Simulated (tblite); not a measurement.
# Geometry relaxation, with input and output: C7H15BO (part 1 of 4)

The run: geometry relaxation of C7H15BO. Method and program: GFN2-xTB geometry optimisation, gas phase (tblite 0.8.0).

It belongs to a series of runs on one base structure; here: H on C replaced by OiPr.

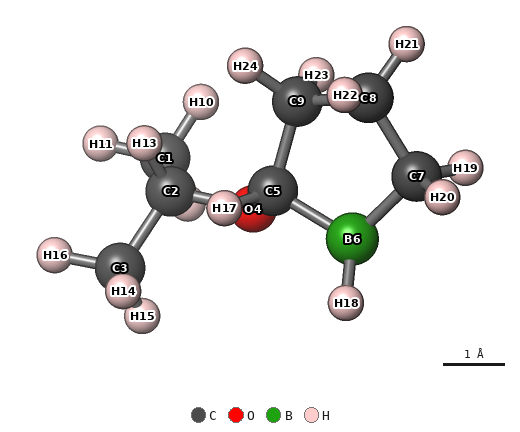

Figure 1. The structure as given in the input (ball-and-stick view, seen at a tilt; atoms are numbered from 1 in the order of the input).

Key numbers

```tsv
quantity	value
outcome	converged
total energy	−759.8759 eV
hardware	1 CPU thread, shared host
wall time	2.1 s
peak memory	0.18 GiB
```

The input
```
{"job": {"kind": "relax", "xc": "GFN2-xTB", "basis": "xTB"}, "charge": 0, "multiplicity": 1}
C     -1.443000     2.428000    -0.607400
C     -1.430200     1.073200     0.075300
C     -2.819100     0.451300     0.099400
O     -0.541000     0.227700    -0.635900
C      0.170200    -0.633800     0.257200
B      0.726600    -1.863100    -0.566900
C      2.285900    -1.963200    -0.323800
C      2.551500    -0.990300     0.828600
C      1.436300     0.049500     0.792400
H     -0.436300     2.870500    -0.597100
H     -2.139300     3.121900    -0.073700
H     -1.792500     2.323700    -1.658600
H     -1.110200     1.250300     1.150000
H     -2.808800    -0.522700     0.620500
H     -3.192100     0.300300    -0.940200
H     -3.541100     1.126200     0.638400
H     -0.458300    -1.030800     1.080100
H      0.088800    -2.859300    -0.608400
H      2.821700    -1.640900    -1.231400
H      2.586300    -2.999200    -0.038300
H      3.541600    -0.512600     0.729600
H      2.503300    -1.540300     1.793600
H      1.742400     0.890700     0.127700
H      1.245600     0.462800     1.805000
```

The first line tells a small driver script what to run in tblite; the rest is the geometry in Å.

Launch command:
```bash
OMP_NUM_THREADS=1 python <driver script> task.json out
```

The program's output
```
step      E/eV     max force
  0    -759.27548    2.104
  1    -759.49275    1.392
  2    -759.60216    0.804
  3    -759.64235    0.656
  4    -759.67844    0.416
  5    -759.69802    0.368
  6    -759.71808    0.342
  7    -759.73127    0.290
  8    -759.74486    0.285
  9    -759.75796    0.260
 10    -759.76948    0.197
 11    -759.77759    0.202
 12    -759.78410    0.184
 13    -759.79115    0.169
 14    -759.79850    0.203
 15    -759.80414    0.147
 16    -759.80763    0.121
 17    -759.81017    0.118
 18    -759.81275    0.126
 19    -759.81540    0.138
 20    -759.81784    0.126
 21    -759.81986    0.092
 22    -759.82148    0.096
 23    -759.82297    0.104
 24    -759.82458    0.103
 25    -759.82632    0.122
 26    -759.82820    0.110
 27    -759.83023    0.104
 28    -759.83236    0.147
 29    -759.83430    0.113
 30    -759.83586    0.080
 31    -759.83678    0.063
 32    -759.83757    0.072
 33    -759.83857    0.082
 34    -759.83960    0.065
 35    -759.84049    0.055
 36    -759.84128    0.060
 37    -759.84207    0.067
 38    -759.84281    0.065
 39    -759.84340    0.058
 40    -759.84385    0.061
 41    -759.84432    0.057
 42    -759.84496    0.062
 43    -759.84574    0.056
 44    -759.84655    0.054
 45    -759.84736    0.064
 46    -759.84828    0.070
 47    -759.84937    0.089
 48    -759.85056    0.081
 49    -759.85167    0.082
 50    -759.85267    0.067
 51    -759.85362    0.057
 52    -759.85455    0.056
 53    -759.85548    0.072
 54    -759.85642    0.066
 55    -759.85734    0.061
 56    -759.85810    0.055
 57    -759.85865    0.043
 58    -759.85908    0.038
 59    -759.85951    0.041
 60    -759.85993    0.037
 61    -759.86029    0.036
 62    -759.86060    0.035
 63    -759.86088    0.033
 64    -759.86115    0.046
 65    -759.86141    0.033
 66    -759.86166    0.031
 67    -759.86191    0.033
 68    -759.86217    0.040
 69    -759.86247    0.037
 70    -759.86275    0.031
 71    -759.86301    0.032
 72    -759.86327    0.044
 73    -759.86354    0.044
 74    -759.86380    0.033
 75    -759.86406    0.038
 76    -759.86433    0.045
 77    -759.86460    0.041
 78    -759.86485    0.030
 79    -759.86505    0.028
 80    -759.86522    0.036
 81    -759.86538    0.035
 82    -759.86553    0.029
 83    -759.86566    0.027
 84    -759.86580    0.026
 85    -759.86593    0.027
 86    -759.86606    0.024
 87    -759.86620    0.025
 88    -759.86638    0.031
 89    -759.86661    0.039
 90    -759.86687    0.040
 91    -759.86711    0.033
 92    -759.86730    0.029
 93    -759.86743    0.025
 94    -759.86753    0.025
 95    -759.86760    0.017
 96    -759.86766    0.017
 97    -759.86774    0.019
 98    -759.86783    0.022
 99    -759.86792    0.018
100    -759.86800    0.017
101    -759.86807    0.018
102    -759.86815    0.019
103    -759.86824    0.019
104    -759.86833    0.020
105    -759.86842    0.022
106    -759.86851    0.024
107    -759.86862    0.025
108    -759.86872    0.019
109    -759.86883    0.024
110    -759.86897    0.028
111    -759.86918    0.035
112    -759.86946    0.036
113    -759.86978    0.036
114    -759.87012    0.037
115    -759.87051    0.045
116    -759.87095    0.047
117    -759.87142    0.044
118    -759.87181    0.033
119    -759.87206    0.043
120    -759.87229    0.031
121    -759.87247    0.022
122    -759.87260    0.016
123    -759.87268    0.017
124    -759.87276    0.018
125    -759.87283    0.016
126    -759.87290    0.019
127    -759.87299    0.022
128    -759.87308    0.020
129    -759.87318    0.021
130    -759.87328    0.021
131    -759.87340    0.023
132    -759.87354    0.026
133    -759.87368    0.028
134    -759.87383    0.031
135    -759.87399    0.033
136    -759.87420    0.035
137    -759.87447    0.035
138    -759.87477    0.031
139    -759.87501    0.026
140    -759.87518    0.028
141    -759.87532    0.027
142    -759.87547    0.026
143    -759.87562    0.022
144    -759.87571    0.021
145    -759.87577    0.014
146    -759.87581    0.014
147    -759.87584    0.013
148    -759.87587    0.010
```

Trajectory as extended XYZ (Å, eV, eV/Å), 34 of the 149 frames kept, from step=0 to step=148
```
24
Properties=species:S:1:pos:R:3:forces:R:3 step=0 energy=-759.27548
C    -1.4430    2.4280   -0.6074   -0.5370   0.8550  -0.3520
C    -1.4302    1.0732    0.0753   -0.1440   0.4490   0.4910
C    -2.8191    0.4513    0.0994   -1.1610   0.1050   0.0890
O    -0.5410    0.2277   -0.6359   -0.2800   0.0520   1.2500
C     0.1702   -0.6338    0.2572    0.4380   0.0510  -1.1780
B     0.7266   -1.8631   -0.5669    0.1000  -1.7210   1.2060
C     2.2859   -1.9632   -0.3238   -0.2060  -0.4150  -0.3520
C     2.5515   -0.9903    0.8286    0.3830  -0.0390   0.4260
C     1.4363    0.0495    0.7924    0.1370   1.0230   0.7680
H    -0.4363    2.8705   -0.5971   -0.4050  -0.1790  -0.0910
H    -2.1393    3.1219   -0.0737    0.5610  -0.5400  -0.4470
H    -1.7925    2.3237   -1.6586    0.3230   0.0940   0.7150
H    -1.1102    1.2503    1.1500    0.0040  -0.3530  -0.9030
H    -2.8088   -0.5227    0.6205    0.0020   0.4570  -0.3120
H    -3.1921    0.3003   -0.9402    0.3030   0.0760   0.7860
H    -3.5411    1.1262    0.6384    0.6760  -0.6560  -0.5160
H    -0.4583   -1.0308    1.0801    0.0550   0.4130  -0.2460
H     0.0888   -2.8593   -0.6084   -0.0400   0.3800  -0.7570
H     2.8217   -1.6409   -1.2314    0.0860  -0.3070   0.3860
H     2.5863   -2.9992   -0.0383    0.0730   0.7640  -0.5070
H     3.5416   -0.5126    0.7296   -0.3530  -0.2210   0.2470
H     2.5033   -1.5403    1.7936    0.1390   0.2900  -0.5520
H     1.7424    0.8907    0.1277   -0.4260  -0.5630   0.3280
H     1.2456    0.4628    1.8050    0.2720  -0.0160  -0.4780
24
Properties=species:S:1:pos:R:3:forces:R:3 step=4 energy=-759.67844
C    -1.4556    2.4443   -0.6108   -0.0590   0.0300   0.0060
C    -1.4608    1.0952    0.0890    0.2390  -0.1320   0.0050
C    -2.8420    0.4601    0.1059   -0.1190   0.0340   0.0360
O    -0.5637    0.2377   -0.5911    0.1290  -0.1140  -0.3030
C     0.1966   -0.6301    0.2268   -0.0940   0.0350   0.0630
B     0.7352   -1.9504   -0.4698   -0.2430  -0.0290   0.0200
C     2.2807   -1.9688   -0.3203    0.0690  -0.1320   0.1140
C     2.5544   -0.9865    0.8309    0.1110  -0.0200   0.0970
C     1.4464    0.0629    0.8110   -0.0330   0.0860  -0.0330
H    -0.4561    2.8654   -0.6064    0.0690   0.0180  -0.0050
H    -2.1264    3.1157   -0.0906   -0.1010   0.1670   0.0100
H    -1.7795    2.3298   -1.6376   -0.0400  -0.0090  -0.1190
H    -1.1070    1.2336    1.1154   -0.0110   0.0650   0.2190
H    -2.8109   -0.5025    0.6054    0.0090  -0.0820   0.0670
H    -3.1824    0.3030   -0.9101   -0.0570   0.0090  -0.1280
H    -3.5340    1.1069    0.6256   -0.2270   0.0830   0.0990
H    -0.4386   -0.9937    1.0500   -0.0600   0.0550   0.2010
H     0.0581   -2.8676   -0.6861   -0.1120  -0.0450  -0.3680
H     2.8283   -1.6627   -1.2107   -0.0760   0.0210  -0.0510
H     2.6169   -2.9699   -0.0732    0.3870  -0.1530   0.0100
H     3.5343   -0.5244    0.7491    0.1230   0.0330   0.0410
H     2.5149   -1.5311    1.7728    0.0190  -0.0560   0.0940
H     1.7184    0.8741    0.1387   -0.0020   0.0970  -0.0630
H     1.2612    0.4789    1.8022    0.0770   0.0390  -0.0130
24
Properties=species:S:1:pos:R:3:forces:R:3 step=9 energy=-759.75796
C    -1.4637    2.4518   -0.6127    0.0650  -0.1330   0.0220
C    -1.4531    1.0915    0.0889   -0.1880   0.0420   0.0070
C    -2.8580    0.4673    0.1130    0.1540   0.0060  -0.0220
O    -0.5597    0.2231   -0.6043   -0.1220   0.0310   0.2280
C     0.1920   -0.6401    0.2367    0.0580  -0.0250   0.1510
B     0.7165   -1.9915   -0.4447    0.1770   0.1050  -0.0030
C     2.2838   -2.0053   -0.2900    0.0300   0.0780   0.1050
C     2.5694   -0.9913    0.8453   -0.0720  -0.0480  -0.0720
C     1.4560    0.0686    0.8031    0.0200  -0.1990  -0.0570
H    -0.4595    2.8682   -0.6115   -0.0080   0.0320  -0.0090
H    -2.1355    3.1393   -0.1029    0.0250  -0.0650  -0.0200
H    -1.7836    2.3308   -1.6436   -0.0190  -0.0050  -0.0030
H    -1.1075    1.2344    1.1282   -0.0110  -0.0150  -0.1460
H    -2.8181   -0.5008    0.6112   -0.0490   0.0430  -0.0120
H    -3.1920    0.3117   -0.9106   -0.0290   0.0150   0.0430
H    -3.5683    1.1072    0.6339    0.0920  -0.0240  -0.0310
H    -0.4474   -0.9562    1.0872    0.0970   0.0320  -0.0760
H     0.0277   -2.8625   -0.8086    0.0600   0.1350  -0.1290
H     2.7852   -1.6652   -1.2042   -0.2260   0.0240   0.0360
H     2.7248   -2.9840   -0.0784   -0.0200   0.1020   0.0520
H     3.5558   -0.5266    0.7670   -0.0810  -0.1050  -0.0170
H     2.5245   -1.5334    1.7930   -0.0030   0.0990   0.0220
H     1.7130    0.8872    0.1264    0.0450  -0.1260  -0.0260
H     1.2859    0.4953    1.7937    0.0080   0.0010  -0.0440
24
Properties=species:S:1:pos:R:3:forces:R:3 step=13 energy=-759.79115
C    -1.4613    2.4429   -0.6171   -0.0370   0.0550  -0.0450
C    -1.4647    1.0910    0.0915    0.1340  -0.0490   0.0070
C    -2.8580    0.4694    0.1131   -0.1370  -0.0100   0.0140
O    -0.5701    0.2115   -0.5787    0.0790  -0.0600  -0.1330
C     0.1961   -0.6494    0.2582   -0.0130   0.0280  -0.1110
B     0.7273   -1.9909   -0.4438   -0.1340  -0.0220   0.0790
C     2.2843   -2.0183   -0.2598   -0.0900   0.0050  -0.0560
C     2.5706   -1.0020    0.8532    0.0410   0.0440   0.1130
C     1.4653    0.0526    0.7957    0.0020   0.1470   0.0840
H    -0.4620    2.8722   -0.6148    0.0010  -0.0600  -0.0190
H    -2.1337    3.1343   -0.1136   -0.0050  -0.0510   0.0210
H    -1.7887    2.3274   -1.6466    0.0320  -0.0420  -0.0160
H    -1.1119    1.2375    1.1198   -0.0260   0.0510   0.1290
H    -2.8302   -0.4953    0.6140    0.0080  -0.0420  -0.0070
H    -3.2029    0.3191   -0.9058    0.0000  -0.0200  -0.0310
H    -3.5667    1.1059    0.6336   -0.0030   0.0800   0.0400
H    -0.4392   -0.9418    1.1102    0.0520  -0.1340   0.0740
H     0.0372   -2.8172   -0.8975    0.0780   0.1040  -0.0900
H     2.7133   -1.6552   -1.1990    0.0050   0.0490  -0.0310
H     2.7760   -2.9731   -0.0657   -0.0990   0.0090  -0.0090
H     3.5559   -0.5467    0.7693    0.0710   0.0040  -0.0280
H     2.5267   -1.5165    1.8137   -0.0150  -0.0260   0.0610
H     1.7228    0.8621    0.1102    0.0450  -0.0980  -0.0990
H     1.3022    0.5002    1.7762    0.0090   0.0400   0.0500
24
Properties=species:S:1:pos:R:3:forces:R:3 step=18 energy=-759.81275
C    -1.4617    2.4333   -0.6247    0.0190  -0.0650   0.0200
C    -1.4618    1.0835    0.0934   -0.0480  -0.0160   0.0140
C    -2.8670    0.4713    0.1162    0.0580   0.0040   0.0020
O    -0.5693    0.1977   -0.5723   -0.0220   0.0090   0.0810
C     0.1993   -0.6521    0.2687    0.0290   0.0180   0.0950
B     0.7182   -1.9893   -0.4318    0.0400   0.0860  -0.0460
C     2.2689   -2.0178   -0.2406    0.0460   0.0440   0.0520
C     2.5749   -1.0032    0.8747   -0.0280  -0.0100  -0.0280
C     1.4742    0.0589    0.8008    0.0070  -0.0660  -0.0380
H    -0.4627    2.8604   -0.6237    0.0250  -0.0170  -0.0070
H    -2.1356    3.1175   -0.1163   -0.0180   0.0100  -0.0110
H    -1.7848    2.3121   -1.6540   -0.0040  -0.0380  -0.0210
H    -1.1223    1.2455    1.1286    0.0040  -0.0310  -0.0280
H    -2.8420   -0.4968    0.6126   -0.0190   0.0110   0.0140
H    -3.2118    0.3214   -0.9037   -0.0090   0.0170   0.0060
H    -3.5621    1.1216    0.6406    0.0040  -0.0010   0.0020
H    -0.4159   -0.9614    1.1348    0.0120   0.0080  -0.0300
H     0.0558   -2.7625   -0.9904   -0.0580  -0.0250  -0.0580
H     2.6597   -1.6362   -1.1929    0.0500   0.0120   0.0560
H     2.7799   -2.9630   -0.0631   -0.0670  -0.0540  -0.0440
H     3.5685   -0.5627    0.7691   -0.0500  -0.0160   0.0580
H     2.5272   -1.5099    1.8418    0.0200   0.0010  -0.0400
H     1.7439    0.8264    0.0737   -0.0050   0.0270   0.0400
H     1.3148    0.5250    1.7747    0.0140   0.0900  -0.0870
24
Properties=species:S:1:pos:R:3:forces:R:3 step=22 energy=-759.82148
C    -1.4604    2.4217   -0.6266   -0.0020   0.0120  -0.0130
C    -1.4643    1.0783    0.0984    0.0180  -0.0020   0.0330
C    -2.8667    0.4718    0.1192   -0.0630  -0.0110   0.0090
O    -0.5690    0.1940   -0.5570   -0.0200  -0.0200  -0.0430
C     0.2035   -0.6514    0.2824   -0.0140  -0.0040  -0.0690
B     0.7177   -1.9737   -0.4474   -0.0070  -0.0170   0.0040
C     2.2648   -2.0119   -0.2344   -0.0040  -0.0370  -0.0690
C     2.5738   -1.0041    0.8829   -0.0030  -0.0260   0.0140
C     1.4796    0.0620    0.7998   -0.0060   0.0160   0.0060
H    -0.4592    2.8453   -0.6290   -0.0080  -0.0030   0.0100
H    -2.1374    3.1073   -0.1212    0.0300   0.0090  -0.0520
H    -1.7808    2.2934   -1.6572   -0.0070  -0.0270   0.0180
H    -1.1267    1.2412    1.1311    0.0100   0.0100   0.0680
H    -2.8510   -0.4960    0.6149   -0.0080  -0.0100   0.0280
H    -3.2149    0.3257   -0.8996   -0.0070   0.0090  -0.0160
H    -3.5559    1.1282    0.6430   -0.0270  -0.0040   0.0150
H    -0.4069   -0.9764    1.1443    0.0140   0.0560   0.0240
H     0.0557   -2.7408   -1.0268    0.0300   0.0900   0.0120
H     2.6646   -1.6231   -1.1774    0.0900   0.0010  -0.0250
H     2.7495   -2.9738   -0.0743    0.0160  -0.0010   0.0180
H     3.5677   -0.5662    0.7828   -0.0010  -0.0040   0.0230
H     2.5298   -1.5134    1.8468   -0.0400  -0.0020   0.0310
H     1.7534    0.8212    0.0640   -0.0180  -0.0340  -0.0110
H     1.3215    0.5602    1.7576    0.0270   0.0000  -0.0150
```

Hardware: one thread of Arm Neoverse N1. The machine was shared with other jobs.
